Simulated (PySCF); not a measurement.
# NMR shielding calculation, with input and output: C9H8

System: C9H8, SMILES C#CC1=CC=CCC=C1.
Method: GIAO PBE0/pcSseg-1 NMR shielding, non-relativistic, gas phase (PySCF 2.14.0).

The geometry comes from this level: GFN2-xTB. Figures and captions count atoms from 1; the log counts them from 0 in places.

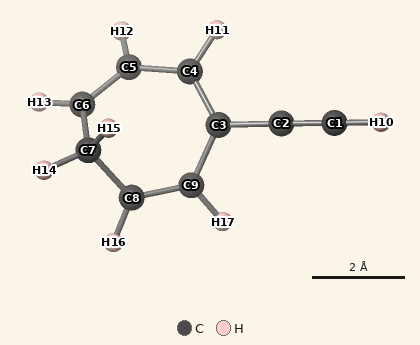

Figure 1. The input geometry (ball-and-stick view, seen at a tilt; atoms are numbered from 1 in the order of the input). Bond lengths as drawn: C–C 1.20 to 1.50 Å and C–H 1.05 to 1.09 Å.

## Summary

| quantity | value |
| --- | --- |
| outcome | converged |
| total energy | −347.187696 hartree |
| HOMO | −6.46 eV |
| LUMO | −1.38 eV |
| dipole moment | 1.09 D |
| isotropic shielding, C | 41.6 to 154.6 ppm |
| isotropic shielding, H | 24.2 to 30.5 ppm |
| hardware | 1 CPU thread, shared host |
| wall time | 29 s |
| peak memory | 0.85 GiB |

## The input
```
{"job": {"kind": "nmr", "xc": "PBE0", "basis": "pcSseg-1"}, "charge": 0, "multiplicity": 1}
C      3.608811    -0.488091     0.240369
C      2.437082    -0.277205     0.082303
C      1.048304    -0.051770    -0.089805
C      0.578208     1.226483    -0.074377
C     -0.766051     1.606940    -0.385234
C     -1.851609     0.873571    -0.104833
C     -1.754797    -0.363193     0.731030
C     -1.045559    -1.345104    -0.147468
C      0.250022    -1.205950    -0.441609
H      4.633797    -0.665658     0.376587
H      1.297793     2.026594     0.049087
H     -0.883489     2.556339    -0.892712
H     -2.825000     1.167215    -0.470612
H     -2.736537    -0.725749     1.029045
H     -1.152864    -0.162974     1.623028
H     -1.610911    -2.178031    -0.541184
H      0.765803    -1.981386    -0.993526
```

The first line tells a small driver script what to run in PySCF; the rest is the geometry in Å.

Launch command:
```bash
OMP_NUM_THREADS=1 python <driver script> task.json out
```

## The program's output
```
coarse grid: 14736 points
cycle   1  E = -347.0830089790  dE =  1.546e+00  |g| = 4.150e-01  |ddm| = 4.116e+00
cycle   2  E = -347.0946697296  dE = -1.166e-02  |g| = 3.714e-01  |ddm| = 1.070e+00
cycle   3  E = -347.1303286884  dE = -3.566e-02  |g| = 4.477e-02  |ddm| = 4.956e-01
cycle   4  E = -347.1306241245  dE = -2.954e-04  |g| = 2.632e-02  |ddm| = 8.828e-02
cycle   5  E = -347.1307845103  dE = -1.604e-04  |g| = 1.064e-02  |ddm| = 3.467e-02
cycle   6  E = -347.1308125498  dE = -2.804e-05  |g| = 3.598e-03  |ddm| = 1.203e-02
cycle   7  E = -347.1308156631  dE = -3.113e-06  |g| = 1.121e-03  |ddm| = 4.476e-03
final grid: 143848 points
cycle   8  E = -347.1876798188  dE = -4.704e-05  |g| = 7.702e-03  |ddm| = 7.746e-02
cycle   9  E = -347.1876685743  dE =  1.124e-05  |g| = 1.016e-02  |ddm| = 2.346e-02
cycle  10  E = -347.1876938290  dE = -2.525e-05  |g| = 3.202e-03  |ddm| = 1.349e-02
cycle  11  E = -347.1876963103  dE = -2.481e-06  |g| = 4.732e-04  |ddm| = 2.611e-03
cycle  12  E = -347.1876963588  dE = -4.846e-08  |g| = 1.588e-04  |ddm| = 7.698e-04
cycle  13  E = -347.1876963646  dE = -5.803e-09  |g| = 7.371e-05  |ddm| = 2.387e-04
cycle  14  E = -347.1876963660  dE = -1.380e-09  |g| = 1.591e-05  |ddm| = 8.176e-05
cycle  15  E = -347.1876963660  dE = -6.582e-11  |g| = 1.796e-06  |ddm| = 1.838e-05
```

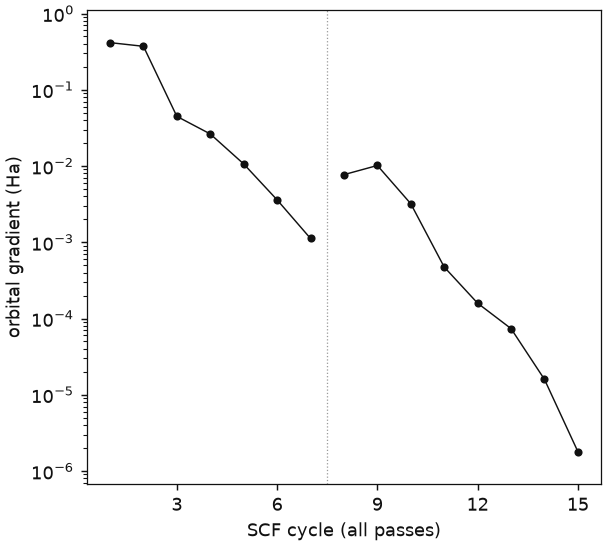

Figure 2. Convergence of the self-consistent field: orbital gradient against the SCF cycle. The dotted line marks the change from a coarse to the final integration grid. The first 7 cycles use a coarse grid, the final grid takes over at cycle 8, and the field converges after 15 cycles in all.

```
converged SCF energy = -347.1876963660

GIAO shielding tensors (ppm)
atom      isotropic    diamagn.    paramagn.     s11        s22        s33       span
  0 C       98.485     258.855    -160.370     41.442     50.957    203.056    161.613
  1 C       96.695     247.660    -150.965    -10.236      1.023    299.298    309.534
  2 C       57.014     258.577    -201.563    -48.852     58.419    161.476    210.329
  3 C       41.593     249.974    -208.381    -74.059     41.346    157.492    231.551
  4 C       54.662     252.900    -198.239    -54.118     57.977    160.126    214.244
  5 C       60.654     256.266    -195.612    -18.667     35.690    164.939    183.607
  6 C      154.605     248.705     -94.100    133.735    163.818    166.262     32.528
  7 C       62.907     255.895    -192.988    -15.944     41.092    163.574    179.518
  8 C       51.770     250.688    -198.919    -53.846     59.698    149.456    203.302
  9 H       28.839      33.802      -4.962     24.717     25.216     36.585     11.868
 10 H       24.201      30.280      -6.079     20.870     23.523     28.210      7.339
 11 H       25.076      29.155      -4.079     22.040     25.607     27.580      5.540
 12 H       26.162      30.247      -4.084     21.533     26.889     30.065      8.532
 13 H       28.668      29.980      -1.312     23.373     27.195     35.435     12.062
 14 H       30.484      29.855       0.629     25.843     26.994     38.615     12.771
 15 H       26.262      30.843      -4.581     21.379     26.947     30.458      9.079
 16 H       25.035      30.189      -5.154     21.739     24.871     28.496      6.757
```

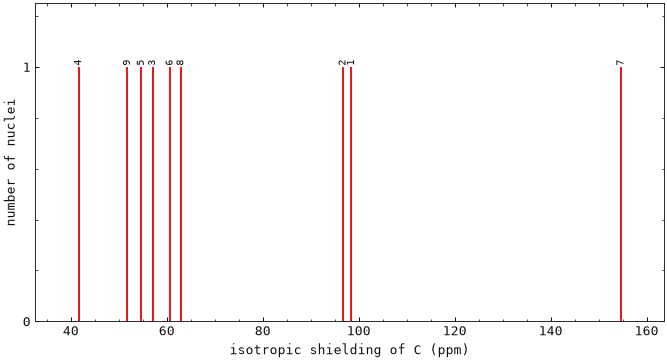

Figure 3. Isotropic shieldings of the carbon nuclei in this fixed geometry, labelled by atom number; shielding grows to the right, so chemical shift grows to the left. The least shielded is C4 (41.6 ppm), the most shielded C7 (154.6 ppm).

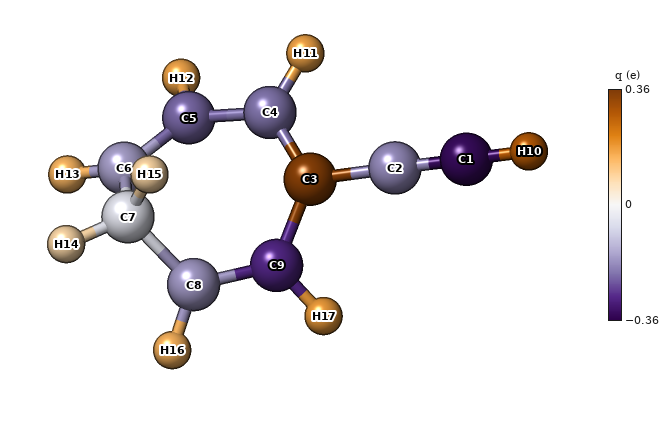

Figure 4. ESP-fitted charges, as the colour of each atom (ball-and-stick view, seen at a tilt; atoms are numbered from 1 in the order of the input). By element: C −0.34 to +0.35 and H +0.08 to +0.28 e.

Hardware used: one thread of Arm Neoverse V2. The machine was shared with other jobs.
